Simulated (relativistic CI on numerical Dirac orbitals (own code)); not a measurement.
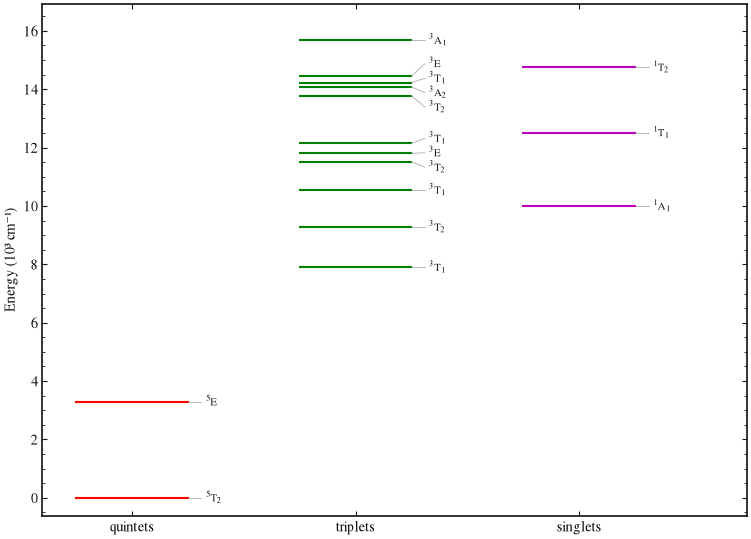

Terms of d⁶ with B = 470 and C = 2,040 cm⁻¹ in a field of Oh symmetry with 10Dq = 3,290 cm⁻¹. Parametric ligand-field model of a d shell (Racah B and C, crystal field, no spin-orbit coupling), computed by exact diagonalisation.

Question: What absorption bands follow from this ladder?

Answer: The ground term is ⁵T₂, high spin, with 2.0 electrons in the e pair. Lowest spin-allowed bands: ⁵E at 3,290 cm⁻¹. Lowest spin-forbidden terms: ³T₁ at 7,900 cm⁻¹ and ³T₂ at 9,270 cm⁻¹.
